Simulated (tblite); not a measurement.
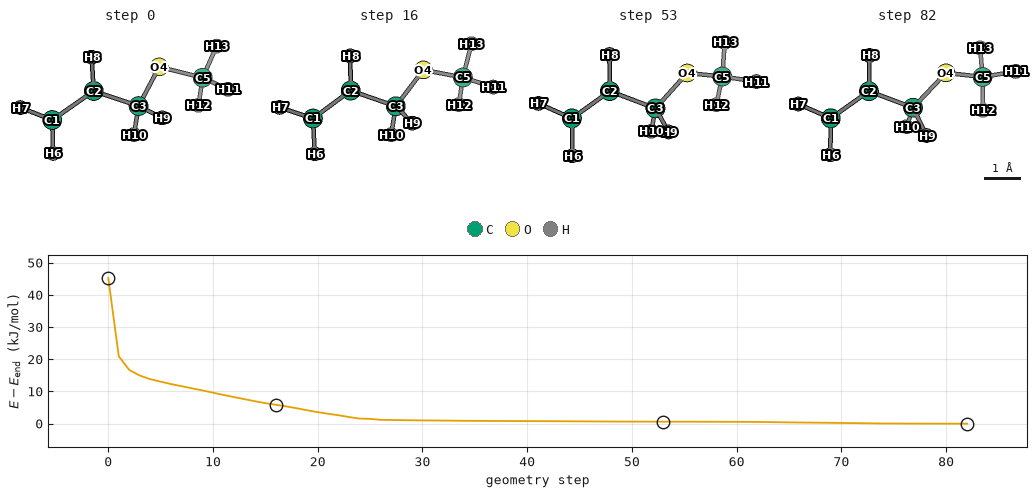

Frames of a relaxation of C$_{4}$H$_{8}$O (charge +1, multiplicity 2), marked on the history of the run. The picture is a ball-and-stick view, seen at a tilt.

Level of theory: tblite, GFN2-xTB geometry optimisation, gas phase. 

### Describe the path.

After 82 geometry steps the energy has fallen by 45.3 kJ/mol. H9 moves most after the best rigid fit: 0.66 Å. By element the largest moves are H 0.66 Å, O 0.52 Å, C 0.15 Å. Some distances before and after: C1–C2 1.445 → 1.339 Å, C3–O4 1.423 → 1.371 Å, O4–C5 1.413 → 1.390 Å, C3–H9 1.097 → 1.117 Å. Bond angles that change, for instance: C3–O4–C5 112.9° → 120.7°, H9–C3–H10 109.1° → 103.7°, C2–C3–H9 109.4° → 104.7°. Among other motions, groups turn about O4–C5 by about 65°, C2–C3 by about 35°, C3–O4 by about 25°. Cost: 0.25 s on 1 thread of Arm Neoverse V2 (shared host). From step 0 to 16: H9 moves most (0.30 Å), energy −39.4 kJ/mol. From step 16 to 53: O and H atoms move most (0.28 Å), energy −5.25 kJ/mol. From step 53 to 82: H12 moves most (0.37 Å), energy −0.62 kJ/mol.
